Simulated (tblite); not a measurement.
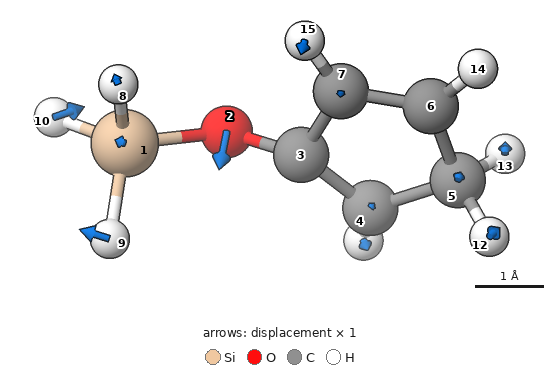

A relaxation of C₅H₈OSi (charge +1, multiplicity 2). The starting structure is drawn; blue arrows show the displacements, at their true length. The two geometries are superimposed by the best rigid fit.

A ball-and-stick model, seen from a free direction.

All numbers below come from GFN2-xTB geometry optimisation, gas phase (tblite). 

What happened in the run?

Answer. The atom that moves furthest after the best rigid fit is the O atom (0.72 Å). By element the largest moves are O 0.72 Å, H 0.56 Å, Si 0.19 Å, C 0.18 Å. Near-neighbour distances that change, for instance: C–O 1.368 → 1.291 Å, C–C 1.454 → 1.405 Å, C–C 1.509 → 1.468 Å, H–Si 1.487 → 1.463 Å. Among the angles between lasting bonds that change: Si–O–C 117.6° → 143.6°, O–Si–H 110.3° → 98.4°, O–Si–H 109.2° → 98.5°. Among other motions, torsion angles change about O–Si by about 60°. Over 68 geometry steps the energy falls by 25.1 kcal/mol. Cost: 0.46 s on 1 thread of Arm Neoverse V1 (shared host).
